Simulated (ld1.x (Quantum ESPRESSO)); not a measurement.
```json
{
 "Element": "Lu",
 "Generator": "ld1.x (Quantum ESPRESSO) 7.5",
 "Type": "ultrasoft",
 "Functional": "revPBE",
 "Relativity": "scalar-relativistic",
 "Frozen core": "[Xe]",
 "Valence charge": "17",
 "Reference configuration": "4f14 5d1 6s2 6p0",
 "Partial waves": "6s (bound): rcut 2.30, rcutus 3.20 bohr; 6s channel at 0.15 Ry: rcut 2.30, rcutus 3.20 bohr; 6p (bound, empty): rcut 2.80, rcutus 3.80 bohr; 6p channel at 0.95 Ry: rcut 2.80, rcutus 3.80 bohr; 5d (bound): rcut 1.95, rcutus 2.65 bohr; 5d channel at 2.25 Ry: rcut 1.95, rcutus 2.65 bohr; 4f (bound): rcut 1.00, rcutus 1.25 bohr; 4f channel at 2.1 Ry: rcut 1.00, rcutus 1.25 bohr",
 "Local potential": "all-electron potential smoothed inside 1.05 bohr (lloc = -1)",
 "Core correction": "a·sin(br)/r model core inside 1.05 bohr",
 "Augmentation charge": "PSQ, inside the norm-conserving radii"
}
```

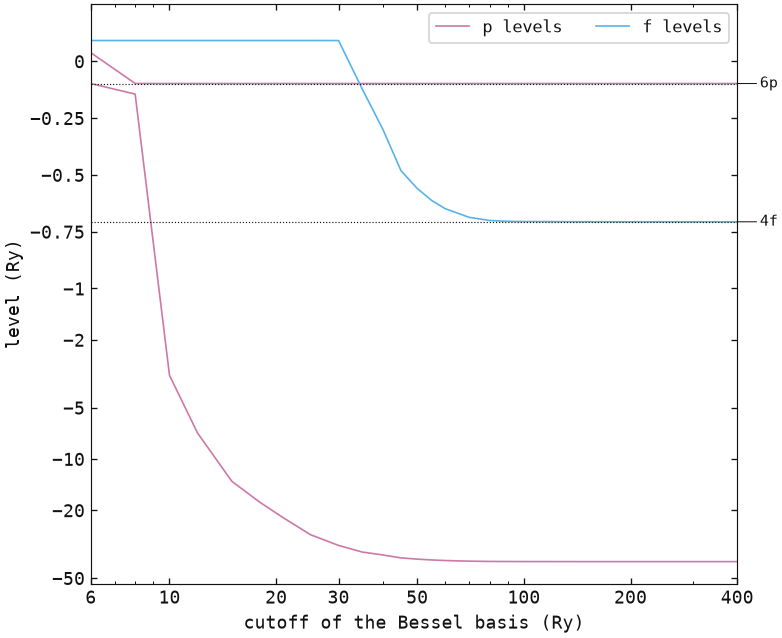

The pseudo-atom Hamiltonian at the reference potential is diagonalised in spherical Bessel functions (20 bohr box) up to the cutoff. Curves: the lowest levels of each channel that holds a bound state. Dotted lines: the all-electron valence levels.

### Check the spectrum for spurious states.

Ghost state below the valence levels: p at -545.0 eV (s, d not tested). A ghost is a curve that settles on no dotted line: a bound state with no counterpart among the valence levels. In Ry: p -40.06.

### Read the all-electron valence levels.

6p: -0.10 Ry; 4f: -0.71 Ry.

### From which cutoff on does the ghost show?

The lowest p curve lies clearly below the lowest valence level of its channel from about 10 Ry on and ends at -40.06 Ry.

The potential isn't sound: its overlap operator has a negative eigenvalue, -0.99.

The run behind this took 3.7 s of wall time on one thread (processor not recorded).
